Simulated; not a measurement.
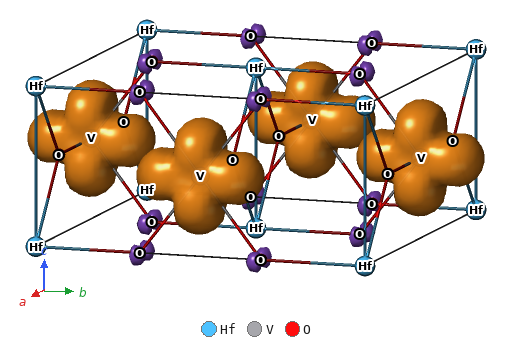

The picture shows: HfVO$_{4}$. Isosurfaces of the spin density at +0.05 (orange) and −0.05 e/Å³ (purple), seen slightly off an axis. Sticks mark near contacts.

Space group Cmmm; a structure generated by program, which may or may not match a known phase; spin-polarised.

Computed with an electronic-structure code, DFT PBE, scalar-relativistic, plane waves, PAW.

Core electrons are frozen (PAW), and the valence fields are smoothed inside the atomic spheres.

```
Hf V O
1.0
     6.58477    0.00000    0.00000
     0.00000    6.66851    0.00000
     0.00000    0.00000    3.12501
Hf V O
2 2 8
Direct
  0.00000 0.00000 0.00000
  0.50000 0.50000 0.00000
  0.00000 0.50000 0.50000
  0.50000 0.00000 0.50000
  0.00000 0.31569 0.00000
  0.50000 0.81569 0.00000
  0.00000 0.68431 0.00000
  0.50000 0.18431 0.00000
  0.20812 0.00000 0.50000
  0.70812 0.50000 0.50000
  0.29188 0.50000 0.50000
  0.79188 0.00000 0.50000
```

Describe the spin distribution.

Answer. The largest spin moments sit on V: +0.8 μB (×2) in one cell of 12 atoms: parallel main moments, as they must be, since the calculation's own cell holds one magnetic site. The cell of the calculation (6 atoms) carries 1.0 μB of net spin moment.

The PBE cell relaxation behind this (6 atoms in its input) took 7.3 min of wall time on one thread of Intel Xeon Platinum 8175M (Skylake/Cascade Lake), with a peak memory of 0.86 GiB. Command: `dft run input.yaml --threads 1 --pin off --max-ram 2560MiB --backend cpu --events-out ev --progress --plain --runs-dir out`. The host was shared, so the time is rough. The program was a development build.
